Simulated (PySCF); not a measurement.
**Geometry relaxation, with input and output: C3H3F3O**

The run: geometry relaxation of C3H3F3O (1,1,1-trifluoroacetone). Method and program: PBE0/pcSseg-1 tight geometry optimisation and Hessian, gas phase (PySCF 2.14.0).

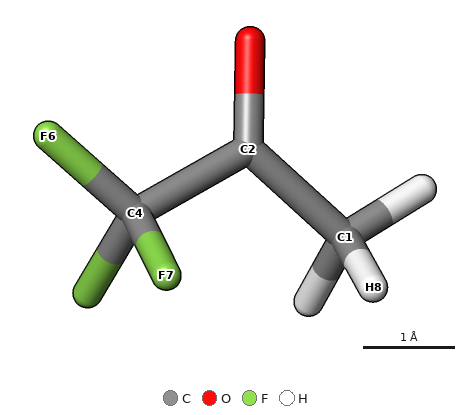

The input geometry (stick view, seen at a tilt; atoms are numbered from 1 in the order of the input). Bond lengths as drawn: C–C 1.49 to 1.56 Å, C–F 1.33 to 1.34 Å, C–H 1.09 Å and C–O 1.19 Å.

Key numbers:

```csv
quantity,value
outcome,converged
"wavenumbers, lowest and highest",36 and 3191 cm⁻¹
hardware,"1 CPU thread, shared host"
wall time,17 min
peak memory,0.68 GiB
```

Input file:
```
{"job": {"xc": "PBE0", "basis": "pcSseg-1", "grid": 2, "temperatures": [350, 700], "kind": "geom"}, "charge": 0, "multiplicity": 1}
C     -1.288527     0.036229    -0.169607
C     -0.078479     0.127431     0.693902
O     -0.036703     0.328545     1.869704
C      1.241284    -0.076798    -0.119638
F      1.248426    -1.276042    -0.725732
F      2.331885     0.000191     0.634597
F      1.351253     0.845148    -1.090958
H     -1.232721     0.790344    -0.954359
H     -2.184478     0.182766     0.426721
H     -1.316409    -0.939199    -0.654742
```

The first line tells a small driver script what to run in PySCF; the rest is the geometry in Å.

Launch command:
```bash
OMP_NUM_THREADS=1 python <driver script> task.json out
```

The program's output:
```
step   0  E = -13342.8331954 eV  max force = 0.65452
step   1  E = -13342.8556235 eV  max force = 0.19953
step   2  E = -13342.8576986 eV  max force = 0.05972
step   3  E = -13342.8578603 eV  max force = 0.02700
step   4  E = -13342.8578823 eV  max force = 0.00364
step   5  E = -13342.8578844 eV  max force = 0.00249
step   6  E = -13342.8578853 eV  max force = 0.00134
step   7  E = -13342.8578853 eV  max force = 0.00134
step   8  E = -13342.8578855 eV  max force = 0.00132
harmonic wavenumbers (cm-1): 36.5 114.7 228.2 231.7 363.6 425.1 500.0 564.0 626.9 629.2 781.7 975.8 1037.5 1139.3 1194.0 1266.8 1349.2 1397.5 1453.2 1455.6 1879.4 3062.7 3141.5 3190.6
```

Trajectory as extended XYZ (Å, eV, eV/Å), 9 frames, from step=0 to step=8:
```
10
Properties=species:S:1:pos:R:3:forces:R:3 step=0 energy=-13342.83320
C    -1.2885    0.0362   -0.1696   -0.1210   0.0563   0.2740
C    -0.0785    0.1274    0.6939    0.4129  -0.1373  -0.6545
O    -0.0367    0.3285    1.8697    0.0210   0.0320   0.1855
C     1.2413   -0.0768   -0.1196    0.5924  -0.0164   0.0602
F     1.2484   -1.2760   -0.7257   -0.2007   0.0189   0.1374
F     2.3319    0.0002    0.6346   -0.3046   0.0199   0.0573
F     1.3513    0.8451   -1.0910   -0.1938   0.0500   0.1304
H    -1.2327    0.7903   -0.9544   -0.0115   0.1278  -0.1674
H    -2.1845    0.1828    0.4267   -0.1684   0.0247   0.0932
H    -1.3164   -0.9392   -0.6547   -0.0263  -0.1758  -0.1160
10
Properties=species:S:1:pos:R:3:forces:R:3 step=1 energy=-13342.85562
C    -1.3082    0.0316   -0.1696    0.0485  -0.0167  -0.0705
C    -0.0586    0.1229    0.6460   -0.0089   0.0306   0.1636
O    -0.0148    0.3358    1.8259   -0.0160  -0.0159  -0.0841
C     1.2717   -0.0764   -0.1241   -0.1995   0.0362   0.1165
F     1.2704   -1.2698   -0.7365    0.0703   0.0337  -0.0108
F     2.3112   -0.0119    0.6888    0.0302  -0.0212  -0.1368
F     1.3968    0.8685   -1.0688    0.0623  -0.0553   0.0181
H    -1.2844    0.7774   -0.9736   -0.0200  -0.0096   0.0141
H    -2.1784    0.1937    0.4705    0.0451   0.0000  -0.0187
H    -1.3703   -0.9531   -0.6488   -0.0119   0.0182   0.0087
10
Properties=species:S:1:pos:R:3:forces:R:3 step=2 energy=-13342.85770
C    -1.3019    0.0348   -0.1721    0.0040  -0.0028  -0.0234
C    -0.0599    0.1211    0.6558   -0.0293   0.0078   0.0438
O    -0.0232    0.3259    1.8362    0.0191  -0.0028  -0.0112
C     1.2655   -0.0767   -0.1181   -0.0223  -0.0143  -0.0539
F     1.2688   -1.2756   -0.7206   -0.0065  -0.0097  -0.0052
F     2.3211    0.0001    0.6690    0.0310   0.0043   0.0597
F     1.3786    0.8562   -1.0756   -0.0010   0.0168  -0.0175
H    -1.2767    0.7875   -0.9688    0.0008  -0.0024   0.0049
H    -2.1756    0.1911    0.4631    0.0078  -0.0019  -0.0003
H    -1.3611   -0.9457   -0.6589   -0.0036   0.0049   0.0031
10
Properties=species:S:1:pos:R:3:forces:R:3 step=3 energy=-13342.85786
C    -1.3023    0.0319   -0.1717   -0.0070   0.0005   0.0074
C    -0.0606    0.1237    0.6559    0.0102  -0.0054  -0.0217
O    -0.0203    0.3338    1.8349   -0.0056   0.0006   0.0072
C     1.2646   -0.0755   -0.1199    0.0270   0.0031   0.0101
F     1.2640   -1.2691   -0.7327   -0.0052   0.0021   0.0003
F     2.3184   -0.0111    0.6740   -0.0130  -0.0009  -0.0088
F     1.3862    0.8655   -1.0688   -0.0059  -0.0057   0.0083
H    -1.2761    0.7784   -0.9739    0.0001   0.0021  -0.0011
H    -2.1755    0.1935    0.4624   -0.0024   0.0027  -0.0013
H    -1.3629   -0.9525   -0.6502    0.0018   0.0009  -0.0003
10
Properties=species:S:1:pos:R:3:forces:R:3 step=4 energy=-13342.85788
C    -1.3024    0.0319   -0.1717   -0.0010  -0.0018  -0.0008
C    -0.0603    0.1228    0.6555    0.0013  -0.0005  -0.0012
O    -0.0208    0.3317    1.8349   -0.0005  -0.0009   0.0010
C     1.2653   -0.0751   -0.1198   -0.0024   0.0007  -0.0001
F     1.2646   -1.2680   -0.7338    0.0011   0.0010   0.0006
F     2.3187   -0.0108    0.6740   -0.0012  -0.0020  -0.0014
F     1.3857    0.8669   -1.0677    0.0015  -0.0017   0.0028
H    -1.2749    0.7761   -0.9760   -0.0001   0.0005   0.0003
H    -2.1753    0.1969    0.4622    0.0009   0.0012  -0.0016
H    -1.3650   -0.9537   -0.6476    0.0003   0.0036   0.0005
10
Properties=species:S:1:pos:R:3:forces:R:3 step=5 energy=-13342.85788
C    -1.3025    0.0315   -0.1716    0.0003  -0.0001  -0.0015
C    -0.0603    0.1229    0.6554   -0.0017   0.0000   0.0014
O    -0.0208    0.3318    1.8348    0.0001  -0.0011  -0.0006
C     1.2653   -0.0747   -0.1198    0.0009  -0.0005  -0.0010
F     1.2641   -1.2667   -0.7357   -0.0003   0.0008  -0.0002
F     2.3186   -0.0123    0.6741   -0.0006  -0.0012   0.0004
F     1.3865    0.8687   -1.0662    0.0005  -0.0012   0.0019
H    -1.2744    0.7739   -0.9776    0.0002   0.0001   0.0008
H    -2.1752    0.1986    0.4619    0.0008   0.0008  -0.0012
H    -1.3658   -0.9551   -0.6453   -0.0001   0.0025   0.0000
10
Properties=species:S:1:pos:R:3:forces:R:3 step=6 energy=-13342.85789
C    -1.3025    0.0314   -0.1716    0.0001   0.0009  -0.0005
C    -0.0603    0.1228    0.6555    0.0001  -0.0003   0.0001
O    -0.0208    0.3315    1.8349   -0.0005  -0.0009   0.0001
C     1.2653   -0.0745   -0.1199   -0.0004  -0.0006   0.0005
F     1.2639   -1.2658   -0.7370   -0.0004  -0.0003  -0.0005
F     2.3185   -0.0131    0.6742    0.0002  -0.0013   0.0010
F     1.3868    0.8698   -1.0653    0.0007   0.0003   0.0004
H    -1.2738    0.7724   -0.9788    0.0007   0.0008   0.0002
H    -2.1751    0.2001    0.4616    0.0000   0.0006  -0.0005
H    -1.3665   -0.9560   -0.6436   -0.0004   0.0009  -0.0008
10
Properties=species:S:1:pos:R:3:forces:R:3 step=7 energy=-13342.85789
C    -1.3025    0.0314   -0.1716    0.0001   0.0009  -0.0005
C    -0.0603    0.1228    0.6555    0.0001  -0.0003   0.0001
O    -0.0208    0.3315    1.8349   -0.0005  -0.0009   0.0001
C     1.2653   -0.0745   -0.1199   -0.0004  -0.0006   0.0005
F     1.2639   -1.2658   -0.7370   -0.0004  -0.0003  -0.0005
F     2.3185   -0.0131    0.6742    0.0002  -0.0013   0.0010
F     1.3868    0.8698   -1.0653    0.0007   0.0003   0.0004
H    -1.2738    0.7724   -0.9788    0.0007   0.0008   0.0002
H    -2.1751    0.2001    0.4616    0.0000   0.0006  -0.0005
H    -1.3665   -0.9560   -0.6436   -0.0004   0.0009  -0.0008
10
Properties=species:S:1:pos:R:3:forces:R:3 step=8 energy=-13342.85789
C    -1.3025    0.0312   -0.1716    0.0001   0.0006  -0.0003
C    -0.0603    0.1228    0.6555   -0.0001  -0.0003   0.0000
O    -0.0208    0.3315    1.8349   -0.0004  -0.0009   0.0002
C     1.2653   -0.0743   -0.1199    0.0000  -0.0005   0.0003
F     1.2637   -1.2653   -0.7377   -0.0003  -0.0001  -0.0003
F     2.3185   -0.0136    0.6743   -0.0002  -0.0013   0.0006
F     1.3871    0.8706   -1.0648    0.0007   0.0000   0.0008
H    -1.2735    0.7715   -0.9795    0.0006   0.0010   0.0000
H    -2.1751    0.2008    0.4614    0.0000   0.0007  -0.0005
H    -1.3669   -0.9565   -0.6427   -0.0002   0.0009  -0.0008
```

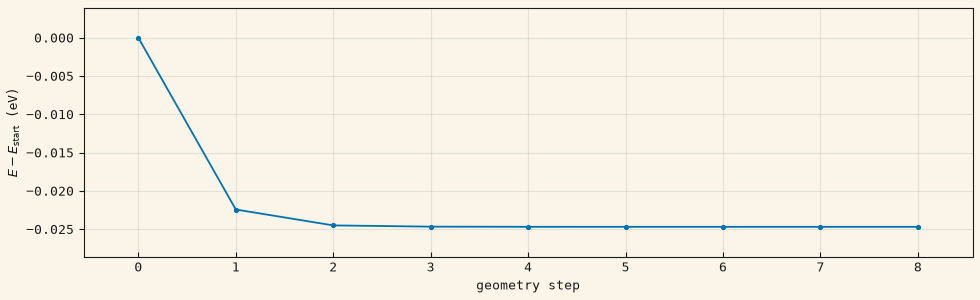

Progress of the relaxation, step by step (steps are counted from 0).

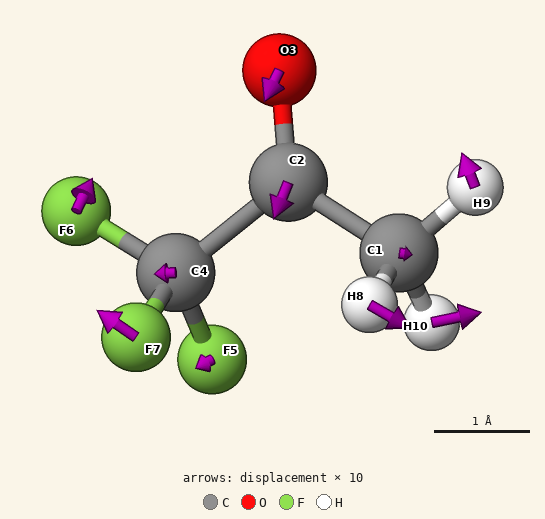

The starting structure with the displacements as pink arrows, magnified 10 times (ball-and-stick view, seen at a tilt). The two geometries are laid on each other by the best rigid fit. The atom that moves furthest after the best rigid fit is H10 (0.055 Å). By element the largest moves are H 0.055 Å, F 0.051 Å, C 0.043 Å, O 0.038 Å. Among the contacts that change: C2–C4 1.564 → 1.548 Å, C4–F6 1.328 → 1.321 Å, C1–H10 1.090 → 1.096 Å, C1–C2 1.489 → 1.495 Å. Among the angles that change: C1–C2–C4 112.1° → 115.2°. The energy falls by 0.025 eV in 8 geometry steps. Largest force component: 0.65 eV/Å at the start, 0.0013 eV/Å at the end. (Atoms are counted from 1 in the order of the input.)

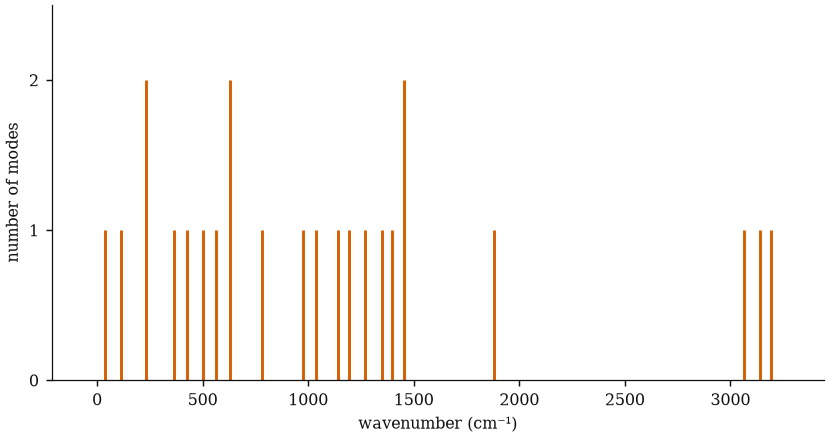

Harmonic vibrational wavenumbers from the force constants; neighbouring modes closer than 14 cm⁻¹ are counted in one stick. 24 modes from 36 to 3191 cm⁻¹, none imaginary.

Hardware used: one thread of Arm Neoverse N1. The machine was shared with other jobs.
